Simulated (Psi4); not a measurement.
Single-point calculation, with input and output: CH$_{4}$AlClO (charge +1)

The run: single-point calculation of CH$_{4}$AlClO, charge +1, multiplicity 2. Method and program: B3LYP/cc-pwCVTZ, UKS (Psi4 1.11).

The geometry is that of the parent species in another charge or spin state. The geometry comes from this level: PBE0-D4/def2-TZVP.

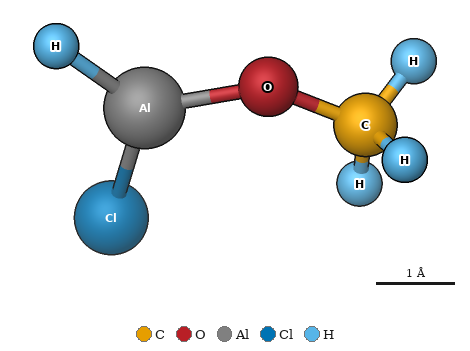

Figure 1. The structure (ball-and-stick view, seen at a tilt). Sticks mark near contacts. Bond lengths as drawn: Al–Cl 2.10 Å, Al–H 1.56 Å, Al–O 1.67 Å, C–H 1.09 to 1.10 Å and C–O 1.40 Å.

Input (calc.py):
```python
import psi4

psi4.set_memory(1600000000)
psi4.set_num_threads(1)
psi4.core.set_output_file('output.dat', False)

geom = psi4.geometry("""
1 2
C      0.132200     1.250600     0.263000
O      0.645300     0.052000    -0.246000
Al     0.103400    -1.519700    -0.426600
Cl    -1.829000    -2.007800     0.224400
H      0.118400     2.012400    -0.522500
H     -0.886500     1.136200     0.650000
H      0.770200     1.612600     1.075000
H      1.038000    -2.593300    -1.072900
units angstrom
symmetry c1
""")

psi4.set_options({
    'basis': 'cc-pwCVTZ',
    'reference': 'uks',
    'puream': True,
    'scf_type': 'df',
    'dft_radial_points': 99,
    'dft_spherical_points': 590,
    'maxiter': 100,
})

E = psi4.energy("B3LYP")
print(f'B3LYP energy: {E:.10f} Eh')
```

Launch command:
```bash
python calc.py
```

Log:
```
=> Loading Basis Set <=

    Name: CC-PWCVTZ
    Role: ORBITAL
    Keyword: BASIS

         ---------------------------------------------------------
                                   SCF
                              UKS Reference
                        1 Threads,   1525 MiB Core
         ---------------------------------------------------------

  ==> Geometry <==

    Molecular point group: c1
    Full point group: C1

    Geometry (in Angstrom), charge = 1, multiplicity = 2:

       Center              X                  Y                   Z               Mass
    ------------   -----------------  -----------------  -----------------  -----------------
         C            0.645221115826     2.242235164081     0.308877892942    12.000000000000
         O            1.158321115826     1.043635164081    -0.200122107058    15.994914619570
         AL           0.616421115826    -0.528064835919    -0.380722107058    26.981538530000
         CL          -1.315978884174    -1.016164835919     0.270277892942    34.968852682000
         H            0.631421115826     3.004035164081    -0.476622107058     1.007825032230
         H           -0.373478884174     2.127835164081     0.695877892942     1.007825032230
         H            1.283221115826     2.604235164081     1.120877892942     1.007825032230
         H            1.551021115826    -1.601664835919    -1.027022107058     1.007825032230

  Running in c1 symmetry.

  Rotational constants: A =      0.30895  B =      0.08236  C =      0.06583 [cm^-1]
  Rotational constants: A =   9262.11632  B =   2469.22418  C =   1973.56601 [MHz]
  Nuclear repulsion =  196.040773346777712

  Charge       = 1
  Multiplicity = 2
  Electrons    = 47
  Nalpha       = 24
  Nbeta        = 23

  ==> Algorithm <==

  SCF Algorithm Type is DF.
  DIIS enabled.
  MOM disabled.
  Fractional occupation disabled.
  Guess Type is SAD.
  Energy threshold   = 1.00e-06
  Density threshold  = 1.00e-06
  Integral threshold = 1.00e-12

  ==> Primary Basis <==

  Basis Set: CC-PWCVTZ
    Blend: CC-PWCVTZ
    Number of shells: 92
    Number of basis functions: 260
    Number of Cartesian functions: 296
    Spherical Harmonics?: true
    Max angular momentum: 3

  ==> DFT Potential <==

   => LibXC <=

    Version 7.1.2

   => Composite Functional: B3LYP <=

    B3LYP Hyb-GGA Exchange-Correlation Functional

    Deriv               =              1
    GGA                 =           TRUE
    Meta                =          FALSE

    Exchange Hybrid     =           TRUE
    MP2 Hybrid          =          FALSE

   => Exchange Functionals <=

    0.0800   Slater exchange
    0.7200         Becke 88

   => Exact (HF) Exchange <=

    0.2000               HF

   => Correlation Functionals <=

    0.1900   Vosko, Wilk & Nusair (VWN5_RPA)
    0.8100   Lee, Yang & Parr

   => LibXC Density Thresholds  <==

    XC_HYB_GGA_XC_B3LYP:  1.00E-15

   => Molecular Quadrature <=

    Radial Scheme          =       TREUTLER
    Pruning Scheme         =           NONE
    Nuclear Scheme         =       TREUTLER

    Blocking Scheme        =         OCTREE
    BS radius alpha        =              1
    Pruning alpha          =              1
    Radial Points          =             99
    Spherical Points       =            590
    Total Points           =         443954
    Total Blocks           =           3201
    Max Points             =            256
    Max Functions          =            228
    Weights Tolerance      =       1.00E-15

   => Loading Basis Set <=

    Name: (CC-PWCVTZ AUX)
    Role: JKFIT
    Keyword: DF_BASIS_SCF

  ==> Integral Setup <==

  DFHelper Memory: AOs need 0.249 GiB; user supplied 0.249 GiB.
  SCF_SUBTYPE=INCORE selected. In-core MEM_DF algorithm will be used.
  Using in-core AOs.

  ==> MemDFJK: Density-Fitted J/K Matrices <==

    J tasked:                   Yes
    K tasked:                   Yes
    wK tasked:                   No
    Memory [MiB]:               254
    Algorithm:                 Core
    Schwarz Cutoff:           1E-12
    Mask sparsity (%):      11.1834
    Fitting Condition:        1E-10

   => Auxiliary Basis Set <=

  Basis Set: (CC-PWCVTZ AUX)
    Blend: CC-PVTZ-JKFIT
    Number of shells: 164
    Number of basis functions: 520
    Number of Cartesian functions: 622
    Spherical Harmonics?: true
    Max angular momentum: 4

  Cached 33.3% of DFT collocation blocks in 0.651 [GiB].

  Minimum eigenvalue in the overlap matrix is 8.0986468748E-04.
  Reciprocal condition number of the overlap matrix is 1.1640477518E-04.
    Using symmetric orthogonalization.

  ==> Pre-Iterations <==

  SCF Guess: Superposition of Atomic Densities via on-the-fly atomic UHF (no occupation information).

   -------------------------
    Irrep   Nso     Nmo
   -------------------------
     A        260     260
   -------------------------
    Total     260     260
   -------------------------

  ==> Iterations <==

                           Total Energy        Delta E     RMS |[F,P]|

   @DF-UKS iter SAD:  -817.91825590752990   -8.17918e+02   0.00000e+00
   @DF-UKS iter   1:  -817.86564336079311    5.26125e-02   3.34006e-03 DIIS/ADIIS
   @DF-UKS iter   2:  -815.03261818748638    2.83303e+00   8.98870e-03 DIIS/ADIIS
   @DF-UKS iter   3:  -818.10165816839685   -3.06904e+00   1.44537e-03 DIIS/ADIIS
   @DF-UKS iter   4:  -818.12657437011057   -2.49162e-02   1.63033e-03 DIIS/ADIIS
   @DF-UKS iter   5:  -818.17145658825962   -4.48822e-02   9.82651e-04 DIIS/ADIIS
   @DF-UKS iter   6:  -818.19460249953329   -2.31459e-02   6.41625e-04 DIIS/ADIIS
   @DF-UKS iter   7:  -818.20804086817350   -1.34384e-02   1.24634e-04 DIIS/ADIIS
   @DF-UKS iter   8:  -818.20861340736269   -5.72539e-04   3.45824e-05 DIIS
   @DF-UKS iter   9:  -818.20866251865334   -4.91113e-05   1.81268e-05 DIIS
   @DF-UKS iter  10:  -818.20867097952805   -8.46087e-06   1.68670e-05 DIIS
   @DF-UKS iter  11:  -818.20868188429154   -1.09048e-05   1.00946e-05 DIIS
   @DF-UKS iter  12:  -818.20868628285882   -4.39857e-06   5.16836e-06 DIIS
   @DF-UKS iter  13:  -818.20868898921958   -2.70636e-06   2.54800e-06 DIIS
   @DF-UKS iter  14:  -818.20868996164688   -9.72427e-07   1.02926e-06 DIIS
   @DF-UKS iter  15:  -818.20869022195461   -2.60308e-07   1.03950e-06 DIIS
   @DF-UKS iter  16:  -818.20868838688727    1.83507e-06   8.10750e-07 DIIS
   @DF-UKS iter  17:  -818.20868620718295    2.17970e-06   4.62946e-07 DIIS
   @DF-UKS iter  18:  -818.20868589433428    3.12849e-07   4.66373e-07 DIIS
  Energy and wave function converged.

  ==> Post-Iterations <==

   Electrons on quadrature grid:
      Nalpha   =   23.9999998244 ; deviation = -1.756e-07
      Nbeta    =   22.9999998580 ; deviation = -1.420e-07
      Ntotal   =   46.9999996825 ; deviation = -3.175e-07

   @Spin Contamination Metric:   6.284218930E-03
   @S^2 Expected:                7.500000000E-01
   @S^2 Observed:                7.562842189E-01
   @S   Expected:                5.000000000E-01
   @S   Observed:                5.000000000E-01

    Orbital Energies [Eh]
    ---------------------

    Alpha Occupied:

       1A   -101.746086     2A    -56.274995     3A    -19.435690
       4A    -10.454358     5A     -9.680721     6A     -7.440674
       7A     -7.436045     8A     -7.433489     9A     -4.382785
      10A     -2.938325    11A     -2.934990    12A     -2.932108
      13A     -1.297986    14A     -1.041840    15A     -0.929779
      16A     -0.760901    17A     -0.715194    18A     -0.696773
      19A     -0.628903    20A     -0.592656    21A     -0.570869
      22A     -0.563230    23A     -0.549935    24A     -0.538547

    Alpha Virtual:

      25A     -0.226877    26A     -0.215770    27A     -0.151321
      28A     -0.131870    29A     -0.087811    30A     -0.075148
      31A     -0.067721    32A     -0.060922    33A     -0.051747
      34A     -0.048671    35A     -0.023732    36A     -0.014908
      37A      0.015602    38A      0.027470    39A      0.034357
      40A      0.058125    41A      0.075782    42A      0.115271
      43A      0.150856    44A      0.168836    45A      0.180659
      46A      0.183422    47A      0.198290    48A      0.207818
      49A      0.243843    50A      0.257476    51A      0.262097
      52A      0.281742    53A      0.300714    54A      0.305688
      55A      0.320220    56A      0.330531    57A      0.354008
      58A      0.390491    59A      0.460163    60A      0.464507
      61A      0.479307    62A      0.498918    63A      0.505745
      64A      0.514710    65A      0.559731    66A      0.586563
      67A      0.627005    68A      0.641301    69A      0.661497
      70A      0.663588    71A      0.694098    72A      0.707476
      73A      0.743612    74A      0.754833    75A      0.755737
      76A      0.784566    77A      0.798420    78A      0.810741
      79A      0.858699    80A      0.868982    81A      0.927158
      82A      0.949862    83A      0.965802    84A      1.009638
      85A      1.061804    86A      1.087497    87A      1.104214
      88A      1.120236    89A      1.142641    90A      1.156554
      91A      1.192995    92A      1.280234    93A      1.475175
      94A      1.550856    95A      1.568596    96A      1.585724
      97A      1.586979    98A      1.590253    99A      1.663009
     100A      1.676184   101A      1.716739   102A      1.719509
     103A      1.755093   104A      1.864145   105A      1.864207
     106A      1.880776   107A      1.928537   108A      1.961689
     109A      1.981744   110A      1.987395   111A      1.990949
     112A      2.026402   113A      2.029749   114A      2.049554
     115A      2.084975   116A      2.085215   117A      2.247488
     118A      2.345891   119A      2.403047   120A      2.412336
     121A      2.458573   122A      2.530216   123A      2.559814
     124A      2.594315   125A      2.661426   126A      2.684388
     127A      2.716797   128A      2.728142   129A      2.737403
     130A      2.743059   131A      2.800490   132A      2.810072
     133A      2.834503   134A      2.927880   135A      2.998682
     136A      3.009417   137A      3.063416   138A      3.082148
     139A      3.097336   140A      3.132069   141A      3.146790
     142A      3.169733   143A      3.179118   144A      3.248459
     145A      3.273862   146A      3.284958   147A      3.369252
     148A      3.415555   149A      3.454078   150A      3.491945
     151A      3.499094   152A      3.518459   153A      3.600955
     154A      3.671601   155A      3.725628   156A      3.750257
     157A      3.750653   158A      3.866631   159A      3.900673
     160A      3.980326   161A      3.994464   162A      4.009759
     163A      4.083716   164A      4.183593   165A      4.364876
     166A      4.430698   167A      4.456353   168A      4.471084
     169A      4.536115   170A      4.548858   171A      4.565148
     172A      4.605689   173A      4.655067   174A      4.658004
     175A      4.725472   176A      4.733321   177A      4.793354
     178A      4.880677   179A      4.966411   180A      4.967375
     181A      5.002396   182A      5.009081   183A      5.083619
     184A      5.234891   185A      5.323311   186A      5.459105
     187A      5.514351   188A      5.529301   189A      5.563073
     190A      5.678512   191A      5.889047   192A      6.199807
     193A      6.301951   194A      6.327623   195A      6.597548
     196A      6.690804   197A      6.700354   198A      6.755298
     199A      6.807571   200A      6.843441   201A      6.903128
     202A      7.008893   203A      7.237346   204A      7.632128
     205A      7.927347   206A      9.000154   207A      9.001644
     208A      9.026163   209A      9.043008   210A      9.090471
     211A      9.140194   212A      9.148207   213A      9.845751
     214A      9.904113   215A     10.282878   216A     10.477702
     217A     10.597708   218A     10.613279   219A     12.371946
     220A     12.377451   221A     12.468944   222A     12.556469
     223A     12.616061   224A     12.660215   225A     14.207335
     226A     14.225541   227A     14.655718   228A     14.793367
     229A     14.818569   230A     14.844777   231A     17.934707
     232A     18.085442   233A     18.961731   234A     21.554907
     235A     28.894044   236A     28.940681   237A     29.080571
     238A     29.165186   239A     29.317311   240A     30.125369
     241A     30.342197   242A     30.423253   243A     30.429135
     244A     30.441475   245A     30.495904   246A     30.516216
     247A     30.558634   248A     32.424426   249A     42.318723
     250A     42.360057   251A     42.659144   252A     49.471018
     253A     49.570579   254A     49.579898   255A     61.219682
     256A     87.266611   257A     88.435965   258A     88.554573
     259A     89.172690   260A    105.358939

    Beta Occupied:

       1A   -101.743705     2A    -56.275033     3A    -19.422167
       4A    -10.453802     5A     -9.678586     6A     -7.435266
       7A     -7.432724     8A     -7.432149     9A     -4.382885
      10A     -2.938509    11A     -2.934960    12A     -2.931815
      13A     -1.266776    14A     -1.026810    15A     -0.917158
      16A     -0.739926    17A     -0.689707    18A     -0.677939
      19A     -0.622417    20A     -0.555462    21A     -0.543851
      22A     -0.543479    23A     -0.522728

    Beta Virtual:

      24A     -0.479999    25A     -0.226477    26A     -0.210880
      27A     -0.147874    28A     -0.128718    29A     -0.083643
      30A     -0.071786    31A     -0.066578    32A     -0.057831
      33A     -0.048008    34A     -0.042656    35A     -0.022424
      36A     -0.014333    37A      0.017580    38A      0.027997
      39A      0.037098    40A      0.062195    41A      0.082311
      42A      0.118305    43A      0.157933    44A      0.170343
      45A      0.184889    46A      0.188603    47A      0.204759
      48A      0.219909    49A      0.250837    50A      0.263494
      51A      0.265010    52A      0.284913    53A      0.304782
      54A      0.312484    55A      0.322101    56A      0.332336
      57A      0.361539    58A      0.398840    59A      0.465952
      60A      0.467536    61A      0.481340    62A      0.499257
      63A      0.509255    64A      0.516820    65A      0.563544
      66A      0.592645    67A      0.628766    68A      0.644693
      69A      0.664896    70A      0.669691    71A      0.697560
      72A      0.712693    73A      0.750321    74A      0.756385
      75A      0.759789    76A      0.786534    77A      0.803075
      78A      0.816934    79A      0.861940    80A      0.873092
      81A      0.931356    82A      0.951451    83A      0.971222
      84A      1.016395    85A      1.069342    86A      1.094839
      87A      1.106285    88A      1.122537    89A      1.147025
      90A      1.161238    91A      1.197482    92A      1.283646
      93A      1.478856    94A      1.561866    95A      1.575632
      96A      1.593652    97A      1.600476    98A      1.602641
      99A      1.666166   100A      1.678582   101A      1.720473
     102A      1.725883   103A      1.762575   104A      1.879946
     105A      1.879967   106A      1.896855   107A      1.937984
     108A      1.975940   109A      1.990264   110A      1.994347
     111A      1.999166   112A      2.034231   113A      2.037040
     114A      2.057878   115A      2.086530   116A      2.092454
     117A      2.252452   118A      2.353717   119A      2.405823
     120A      2.420545   121A      2.462902   122A      2.536395
     123A      2.565947   124A      2.595618   125A      2.670279
     126A      2.686905   127A      2.718079   128A      2.728922
     129A      2.745483   130A      2.749988   131A      2.804852
     132A      2.812930   133A      2.838182   134A      2.932634
     135A      3.009915   136A      3.013591   137A      3.067599
     138A      3.090770   139A      3.103874   140A      3.138564
     141A      3.151572   142A      3.175560   143A      3.188572
     144A      3.259471   145A      3.279769   146A      3.290856
     147A      3.377928   148A      3.423179   149A      3.462396
     150A      3.501349   151A      3.516014   152A      3.523902
     153A      3.614177   154A      3.685544   155A      3.733339
     156A      3.758638   157A      3.763498   158A      3.874739
     159A      3.908861   160A      3.985511   161A      4.015027
     162A      4.017534   163A      4.091637   164A      4.197809
     165A      4.371665   166A      4.442950   167A      4.459830
     168A      4.476910   169A      4.536309   170A      4.554769
     171A      4.564808   172A      4.608381   173A      4.665022
     174A      4.667712   175A      4.733878   176A      4.741833
     177A      4.803591   178A      4.886282   179A      4.976827
     180A      4.979568   181A      5.017814   182A      5.029081
     183A      5.100254   184A      5.253907   185A      5.336340
     186A      5.468471   187A      5.525224   188A      5.536600
     189A      5.575220   190A      5.684990   191A      5.905610
     192A      6.243443   193A      6.318940   194A      6.369797
     195A      6.605962   196A      6.696773   197A      6.706721
     198A      6.784070   199A      6.808338   200A      6.860006
     201A      6.906267   202A      7.023711   203A      7.237188
     204A      7.632975   205A      7.933020   206A      9.006325
     207A      9.007582   208A      9.029933   209A      9.046731
     210A      9.090345   211A      9.145152   212A      9.150812
     213A      9.847784   214A      9.915334   215A     10.285170
     216A     10.477825   217A     10.602800   218A     10.613673
     219A     12.371767   220A     12.377295   221A     12.469964
     222A     12.556347   223A     12.616002   224A     12.660516
     225A     14.207423   226A     14.228034   227A     14.660605
     228A     14.797402   229A     14.820381   230A     14.844702
     231A     17.945414   232A     18.135766   233A     18.973120
     234A     21.578942   235A     28.929604   236A     28.976458
     237A     29.087214   238A     29.200967   239A     29.336134
     240A     30.125273   241A     30.342278   242A     30.427659
     243A     30.433392   244A     30.442758   245A     30.496649
     246A     30.520591   247A     30.560406   248A     32.424359
     249A     42.319983   250A     42.366598   251A     42.660534
     252A     49.470679   253A     49.572177   254A     49.579781
     255A     61.220077   256A     87.269620   257A     88.440342
     258A     88.576969   259A     89.176958   260A    105.371259

    Final Occupation by Irrep:
              A
    DOCC [    23 ]
    SOCC [     1 ]
    NA   [    24 ]
    NB   [    23 ]

  @DF-UKS Final Energy:  -818.20868589433428

   => Energetics <=

    Nuclear Repulsion Energy =            196.0407733467777120
    One-Electron Energy =               -1509.5624277156807693
    Two-Electron Energy =                 545.4864168272619054
    DFT Exchange-Correlation Energy =     -50.1734483526932067
    Empirical Dispersion Energy =           0.0000000000000000
    VV10 Nonlocal Energy =                  0.0000000000000000
    Total Energy =                       -818.2086858943342804

  UHF NO Occupations:
  HONO-2 :   22  A 1.9997185
  HONO-1 :   23  A 1.9978315
  HONO-0 :   24  A 1.0000000
  LUNO+0 :   25  A 0.0021685
  LUNO+1 :   26  A 0.0002815
  LUNO+2 :   27  A 0.0001785
  LUNO+3 :   28  A 0.0001344

Computation Completed

Properties will be evaluated at   0.000000,   0.000000,   0.000000 [a0]

Properties computed using the SCF density matrix

 Multipole Moments:

 ------------------------------------------------------------------------------------
     Multipole            Electronic (a.u.)      Nuclear  (a.u.)        Total (a.u.)
 ------------------------------------------------------------------------------------

 L = 1.  Multiply by 2.5417464519 to convert [e a0] to [Debye]
 Dipole X            :         -2.9067734            3.5374040            0.6306305
 Dipole Y            :         -5.9601743            7.1758341            1.2156598
 Dipole Z            :         -0.3427034            0.3982387            0.0555353
 Magnitude           :                                                    1.3706232

 ------------------------------------------------------------------------------------

	total time  =        107 seconds =       1.78 minutes
```

Summary:

```json
{"quantity": "outcome", "value": "converged"}
{"quantity": "total energy", "value": "−818.208686 hartree"}
{"quantity": "basis functions", "value": "260"}
{"quantity": "⟨S²⟩", "value": "0.756"}
{"quantity": "hardware", "value": "1 thread of Intel Xeon @ 2.90GHz (Ice Lake), 16 GiB of memory available, shared host"}
{"quantity": "wall time", "value": "1.8 min"}
{"quantity": "peak memory", "value": "1.2 GiB"}
```
